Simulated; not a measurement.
## What other settings do to the phonons of (InP)3(CuI)1 [001] superlattice, started as zinc blende

Aim: a phonon run on (InP)3(CuI)1 [001] superlattice, started as zinc blende at the usual settings, then tests of other inputs against it.

Program: an electronic-structure code. Level of theory: DFT PBE, scalar-relativistic, plane waves, PAW. Results are calculated unless marked as measured.

The structure was built from a prototype and need not be the compound's stable phase.

### Step 1. Set-up

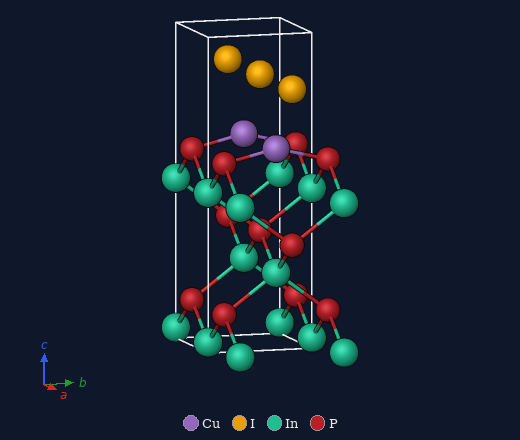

The cell as given, slightly off an axis (copper purple, iodine orange, indium teal, phosphorus red). 2×1×1 cells are drawn. Bonds to atoms that aren't drawn are left out. Some periodic images of atoms are drawn too.

### Step 2. Modes at Γ

The cell comes from relaxations at this level that are not shown. The zone centre is the only wavevector solved here; it holds the modes that light can see, as far as symmetry allows. No field response is asked, since the mesh shows no gap.

Contents of input.yaml:

```yaml
crystal:
  lattice:
    - [2.9979694068, 2.9979694068, 0.0]
    - [-3.0168028187, 3.0168028187, 0.0]
    - [0.0, 0.0, 12.5151913728]
  atoms:
    - { symbol: Cu, position: [0.5, 0.5, 0.6636139262] }
    - { symbol: I, position: [0.0, 0.5, 0.8757368125] }
    - { symbol: In, position: [0.0, 0.0, 0.0336842523] }
    - { symbol: In, position: [0.5, 0.5, 0.2702571063] }
    - { symbol: In, position: [0.0, 0.0, 0.5072917353] }
    - { symbol: P, position: [0.5, 1.0, 0.1447514181] }
    - { symbol: P, position: [0.0, 0.5, 0.3815003963] }
    - { symbol: P, position: [0.5, 1.0, 0.623164353] }
kpoints:
  mp_grid: { grid: [8, 8, 4] }
hamiltonian:
  xc: pbe
scf:
  occupations: { method: methfessel_paxton, width: 0.2 }
output:
  eigenvalues: true
phonons:
  method: dfpt
```

Command:

```sh
$ dft run input.yaml --threads 8 --pin off --max-ram 14336MiB --backend cpu --events-out ev --progress --plain --runs-dir out
```

Numbers of over 12 decimals in the logs are rounded to 6 here.

The program printed:

```text
zone centre: on kpoints.mp_grid the ground state, and the responses unless they are solved on pairs of k-points, stand on 102 of the mesh's 256 k-points, reduced under 2 symmetry operations, with k and −k counted as one. Each operation leaves every solved displacement unchanged or reverses it
Engine: dft, x86_64-unknown-linux-gnu
Pseudopotentials: kind: paw
Pseudopotential: Cu, paw, valence charge 19, recommended cutoff 420 eV (normal), Cu.paw
Pseudopotential: I, paw, valence charge 17, recommended cutoff 420 eV (normal), I.paw
Pseudopotential: In, paw, valence charge 13, recommended cutoff 420 eV (normal), In.paw
Pseudopotential: P, paw, valence charge 5, recommended cutoff 420 eV (normal), P.paw
Functional definition: PBE
  parameter kappa = 0.804
  parameter beta = 0.066725
  exchange = pbe_x(kappa = kappa, mu = beta*pi^2/3)
  correlation = pbe_c(beta = beta)
Crystal: 8 atoms, lattice volume = 226.382 Å³
Basis set: ecut = 420 eV, 4393 PW (Γ), exchange–correlation on 60×60×180 points (8 copies of the dense FFT grid, shifted against one another)
Bands: 54, of which v1, the nominal top of the filled ones, is band 45 counted from 1 (44 counted from 0)
Symmetry: 4 space group operations
k-points: 102 of 256 (irreducible under 2 space group operations, time reversal used)
Non-local potential: Cu, projectors of the file, l = 0: 3, l = 1: 2, l = 2: 3, l = 3: 1
Non-local potential: I, projectors of the file, l = 0: 2, l = 1: 2, l = 2: 2, l = 3: 2
Non-local potential: In, projectors of the file, l = 0: 2, l = 1: 2, l = 2: 2, l = 3: 2
Non-local potential: P, projectors of the file, l = 0: 2, l = 1: 2, l = 2: 2
PAW form: soft (Blöchl's): semilocal exchange-correlation on the pseudo side does not see the compensation charge
PAW one-centre angular grid: Cu, 590 points (default); XC on 64 Gauss nodes
PAW one-centre angular grid: I, 590 points (default); XC on 64 Gauss nodes
PAW one-centre angular grid: In, 590 points (default); XC on 64 Gauss nodes
PAW one-centre angular grid: P, 110 points (default); XC on 64 Gauss nodes
Initial density: superposition of atomic densities (neutral atoms: chi_scale 0, normalization atom), corrected by the library's trained network
Initial wavefunctions: pseudopotential atomic-orbital guess
Functional: x = pbe(κ = 0.804, μ = 0.219515), c = pbe(β = 0.066725)
SCF iter   1: F=—  HF=-33199.734317 eV  |F-HF|=—  |Δ(HF+E_count)|=         —  Δρ=4.23e-3  dr2=1.64e-1  ethr=1.77e-3  ⟨swp⟩=7.9  Hψ=23168  notcnv=0
preconditioner: auto → Kerker (q_TF=auto, 2.340 Å⁻¹)  [metal: Δε(μ)=0.112 eV  Ē_g=11.698 eV  σ=0.200 eV  W_gap=0.45  n_scr=56 (ndim 8)  ℏωp=20.9 eV  f_vac=0.071  D(μ)=0.13/eV (n_scr^D=0)]
SCF iter   2: F=—  HF=-33199.723139 eV  |F-HF|=—  |Δ(HF+E_count)|=   1.12e-2  S|Δr|=    0.00e0  Δρ=3.91e-3  dr2=6.79e-2  ethr=1.82e-4  ⟨swp⟩=2.0  Hψ=7585  notcnv=0
preconditioner: auto → Resta (q_TF=auto, 2.340 Å⁻¹)  ε∞=4.2  [insulator: Δε(μ)=0.380 eV  Ē_g=11.667 eV  σ=0.200 eV  W_gap=0.75  n_scr=56 (ndim 8)  ℏωp=20.9 eV  f_vac=0.070  D(μ)=0.14/eV (n_scr^D=0)  ε∞_Penn≈4.2]
SCF iter   3: F=—  HF=-33199.711438 eV  |F-HF|=—  |Δ(HF+E_count)|=   1.17e-2  S|Δr|=    0.00e0  Δρ=1.90e-3  dr2=2.13e-2  ethr=7.54e-5  ⟨swp⟩=2.0  Hψ=6522  notcnv=0
SCF iter   4: F=—  HF=-33199.707714 eV  |F-HF|=—  |Δ(HF+E_count)|=   3.72e-3  S|Δr|=    0.00e0  Δρ=9.69e-4  dr2=2.71e-3  ethr=2.37e-5  ⟨swp⟩=2.0  Hψ=6828  notcnv=0
SCF iter   5: F=—  HF=-33199.707470 eV  |F-HF|=—  |Δ(HF+E_count)|=   2.44e-4  S|Δr|=    0.00e0  Δρ=3.25e-4  dr2=5.29e-4  ethr=3.01e-6  ⟨swp⟩=2.0  Hψ=7902  notcnv=0  defer=4
SCF iter   6: F=—  HF=-33199.707464 eV  |F-HF|=—  |Δ(HF+E_count)|=   5.54e-6  S|Δr|=    0.00e0  Δρ=1.10e-4  dr2=3.07e-5  ethr=5.87e-7  ⟨swp⟩=2.0  Hψ=6539  notcnv=0  defer=6
SCF iter   7: F=—  HF=-33199.707477 eV  |F-HF|=—  |Δ(HF+E_count)|=   1.23e-5  S|Δr|=    0.00e0  Δρ=8.90e-5  dr2=1.72e-5  ethr=3.41e-8  ⟨swp⟩=2.4  Hψ=8819  notcnv=0  defer=6
SCF iter   8: F=—  HF=-33199.707477 eV  |F-HF|=—  |Δ(HF+E_count)|=   9.42e-7  S|Δr|=    0.00e0  Δρ=1.57e-5  dr2=1.72e-6  ethr=1.91e-8  ⟨swp⟩=2.0  Hψ=6829  notcnv=0  defer=6
SCF iter   9: F=—  HF=-33199.707448 eV  |F-HF|=—  |Δ(HF+E_count)|=   2.98e-5  S|Δr|=    0.00e0  Δρ=1.15e-5  dr2=2.67e-7  ethr=1.91e-9  ⟨swp⟩=2.4  Hψ=10205  notcnv=0  defer=6
SCF iter  10: F=—  HF=-33199.707448 eV  |F-HF|=—  |Δ(HF+E_count)|=   1.21e-7  S|Δr|=    0.00e0  Δρ=3.62e-6  dr2=3.07e-8  ethr=2.96e-10  ⟨swp⟩=2.0  Hψ=7207  notcnv=0  defer=6
SCF iter  11: F=—  HF=-33199.707448 eV  |F-HF|=—  |Δ(HF+E_count)|=   5.49e-9  S|Δr|=    0.00e0  Δρ=3.41e-6  dr2=2.07e-8  ethr=3.41e-11  ⟨swp⟩=2.2  Hψ=9882  notcnv=0  defer=6
SCF iter  12: F=—  HF=-33199.707448 eV  |F-HF|=—  |Δ(HF+E_count)|=   1.08e-9  S|Δr|=    0.00e0  Δρ=1.20e-6  dr2=3.45e-9  ethr=2.30e-11  ⟨swp⟩=2.1  Hψ=6726  notcnv=0  defer=6
SCF iter  13: F=—  HF=-33199.707448 eV  |F-HF|=—  |Δ(HF+E_count)|=  2.18e-10  S|Δr|=    0.00e0  Δρ=4.69e-7  dr2=3.78e-10  ethr=3.84e-12  ⟨swp⟩=2.3  Hψ=6855  notcnv=0  defer=6
SCF iter  14: F=-33199.707448 eV  HF=-33199.707448 eV  |F-HF|=1.46e-11  |Δ(HF+E_count)|=  5.82e-11  S|Δr|=    0.00e0  Δρ=5.23e-8  dr2=6.99e-12  ethr=1.00e-12  ⟨swp⟩=15.6  Hψ=39766  notcnv=0
SCF 1 converged in 14 iterations: F = -33199.707448 eV  dr2 = 6.99e-12
  greatest PAW one-centre occupation: 1.000 electrons in one spin orbital (limit 2), on the Cu atom at site 0 (counted from 0), in its partial waves of l = 0
DFPT response loops at Γ: preconditioner auto → Kerker (q_TF=auto, 2.340 Å⁻¹) (partly filled bands, converged f_vac=0.065); β = 1.00, the filter's whole step (`scf.mixing.beta` (0.50) is not read by the response loops under this deck's `scf.mixing.preconditioner`; to damp them name `kerker` or `kerker_dos`, under which they read `scf.mixing.beta`, and type it under 1.00, their step now; both keys bind the ground state too); Broyden in place of MSR1
SCF converged after 14 iterations
Stability not checked: this state was not tested for a lower state beside it, because cold or Methfessel-Paxton smearing, or corrected tetrahedra, fill the levels in a way that the test cannot read (fill_not_monotonic; see scf.lower_state_search)
Free energy (F): -33199.707448 eV
Harris-Foulkes:  -33199.707448 eV  (|F-HF|=1.46e-11)
Internal energy: -33199.710565 eV  (E = F + TS)
E sigma→0 (E₀):  -33199.708227 eV
Entropy (-TS):   0.003117 eV (0.390 meV/atom)
Fermi energy:    6.806680 eV
Step filling:    the computed levels leave a gap of 0.0001 eV = 0.0 smearing widths at the electron count; against every level under it full and every level over it empty, smearing changes F+E_penalty+E_count by +0.268 meV and its σ→0 estimate by -0.511 meV
--- Per-component energies (eV) ---
  E_band       = -1124.780502
  E_kinetic    = 1423.553339
  E_local      = -13075.510938  (includes V_loc(G=0)·N_el)
  E_nonlocal   = 1506.764508
  E_hartree    = 5774.425441
  E_xc         = -1043.639645
  E_vxc        = -718.418554  (∫ρ·V_xc dr)
  E_paw        = -20656.955754  (= ΣΔE_a)
  E_vpaw       = -1810.019904  (= ΣTr[D̂ρ^β])
  E_aug_tail   = 0.000364  (compensation charges beyond the density's cutoff)
  E_ewald      = -7128.347880
  E_smearing   = 0.003117  (= −TS)
  E_closure    = 0.000000  (closes the sum)
  Σ components = -33199.707448   (vs F -33199.707448, Δ=0.00e0)
--- Band table (eV; the first three rows and the last of 102) ---
  k-point 0: bands = [... 41 lower, 5.4115, 5.9831, 6.2024, 6.3513, 6.5863, 7.7963, 8.1015, 8.7315, ... 5 higher]
  k-point 1: bands = [... 41 lower, 5.4424, 5.7980, 5.9426, 6.3212, 7.0185, 7.8092, 8.0817, 8.6155, ... 5 higher]
  k-point 2: bands = [... 41 lower, 5.4749, 5.5329, 5.8951, 6.2893, 7.3192, 7.8559, 8.0196, 8.4902, ... 5 higher]
  k-point 101: bands = [... 41 lower, 5.1918, 5.5073, 5.5550, 5.7881, 7.5077, 7.8746, 8.6150, 8.7684, ... 5 higher]
--- Phonons (Γ-DFPT): 16 representative perturbations + reference, on 102 of 256 k-points (Σ response iterations 55) ---
  k mesh reduced under 2 symmetry operations, with k and −k counted as one. Each operation leaves every solved displacement unchanged or reverses it
  ASR residual: 7.515e-5 → 0.000e0 eV/Å²; symmetrization residual: 1.317e-5 eV/Å²
  ASR residual per site (eV/Å²): 7.51e-5 1.40e-5 1.57e-5 2.18e-5 3.16e-5 2.46e-5 3.45e-5 2.27e-5
  Γ frequencies (cm⁻¹): 0.00 0.00 0.00 9.66 36.60 45.52 49.33 52.99 59.47 61.62 67.32 100.94 104.77 124.99 161.09 242.90 252.90 265.89 286.44 287.76 299.88 322.71 328.25 433.65
  non-analytic LO–TO correction: not included (Born effective charges unavailable; polar crystals: no LO–TO splitting at Γ)
```

Wall time 5.7 min (8 threads of Intel Xeon Platinum 8259CL at 2.50GHz (Skylake/Cascade Lake), shared host); peak memory 4.6 GiB.

This step gave:

* volume per atom: 28.30 Å³
* gap on the k-mesh: 0 eV
* sum-rule residual before enforcement: 7.51e-5 eV/Å²
* point group: mm2
* highest optical mode at the zone centre (no LO-TO term): 433.6 cm⁻¹
* lowest optical zone-centre mode: 9.66 cm⁻¹

Patterns of degenerate modes are one choice out of their space. Modes at Γ, with each element's share of the kinetic energy:

```
mode  frequency (cm⁻¹)  symmetry  Cu %  I %  In %  P %
   1               0.0  acoustic    10   20    55   15
   2               0.0  acoustic    10   20    55   15
   3               0.0  acoustic    10   20    55   15
   4               9.7        B1    16   72     9    3
   5              36.6        B2    13   23    53   11
   6              45.5        B1    20    6    61   13
   7              49.3        B2     4    5    79   12
   8              53.0        A1    36   32    25    7
   9              59.5        B2    42    0    35   23
  10              61.6        B1    32    1    57   10
  11              67.3        B1    22    0    66   11
  12             100.9        A1    37   18    39    7
  13             104.8        B2     0   51    49    0
  14             125.0        A1    13   11    66   11
  15             161.1        A1     1   19    76    3
  16             242.9        B2     0    0    17   83
  17             252.9        B2     0    0    12   87
  18             265.9        A1     2    0    13   85
  19             286.4        A1     0    0    17   83
  20             287.8        B1     0    0    18   82
  21             299.9        A1     0    0    10   90
  22             322.7        B1     0    0    18   82
  23             328.2        B1     0    0    15   85
  24             433.6        B2    30    0     0   70
```

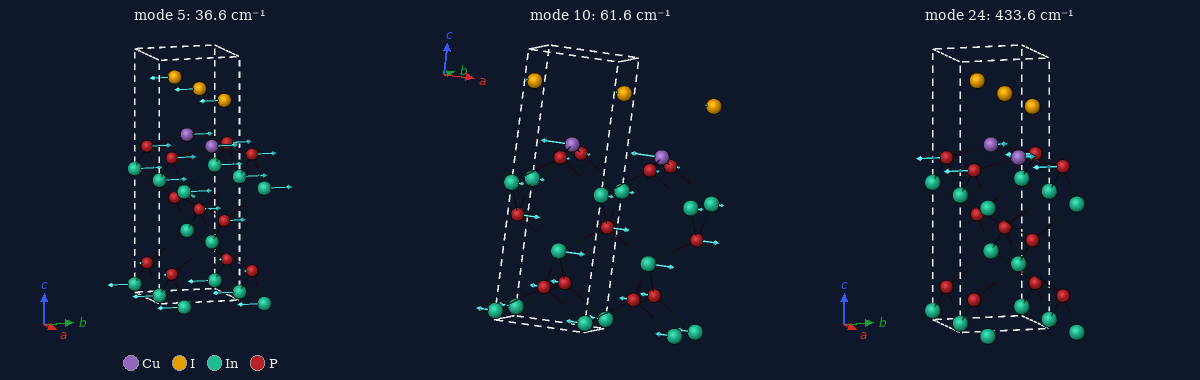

Displacement patterns of modes 5, 10 and 24 at Γ; arrows are exaggerated. Bonds to atoms that aren't drawn are left out. 2×1×1 cells are drawn. Some periodic images of atoms are drawn too.

Before it was imposed, the acoustic sum rule was missed by 7.5e-5 eV/Å². Small misses are needed for a sound result but don't prove that mesh and cutoff are converged. The lowest optical mode is real, 9.7 cm⁻¹.

### Step 3. Test: a supercell key

The change under test: a supercell key. Against the base run the input also has a cap on SCF iterations.

Edit input.yaml of step 2 so:

```diff
@@ -20,2 +20,3 @@
   occupations: { method: methfessel_paxton, width: 0.2 }
+  max_iter: 70
 output:
@@ -24 +25,2 @@
   method: dfpt
+  supercell: [2, 2, 2]
```

The program printed:

```text
Error: invalid value for `phonons.supercell`: set with method: dfpt — a finite-displacement knob: the key is read under method: fd alone, which displaces atoms in that supercell; dfpt displaces nothing. How far the force constants reach is set under fd by supercell's repeats or qmesh's divisions, and under dfpt by the divisions of qmesh, the mesh of wave vectors that it solves, the costly one; without qmesh dfpt forms no density of states and no thermodynamic sums. Remove supercell
```

Elapsed: 0.03 s, on 8 threads; peak memory 0.04 GiB.

The input was rejected at the start.

The program's message: “Error: invalid value for `phonons.supercell`: set with method: dfpt — a finite-displacement knob: the key is read under method: fd alone, which displaces atoms in that supercell; dfpt displaces nothin …”

The fault put into the input: a supercell asked of linear response.

(Part 1 of 2 ends here.)

[Logs are printed without paths, hosts, clocks, repeated set-up lines and the standing remarks that a program may print on its own settings, such as how far it seeks lower states.]

[Hosts, paths, dates, database ids (printed as entryN), source tags and the programs' standing remarks are cut or masked in the printed files.]
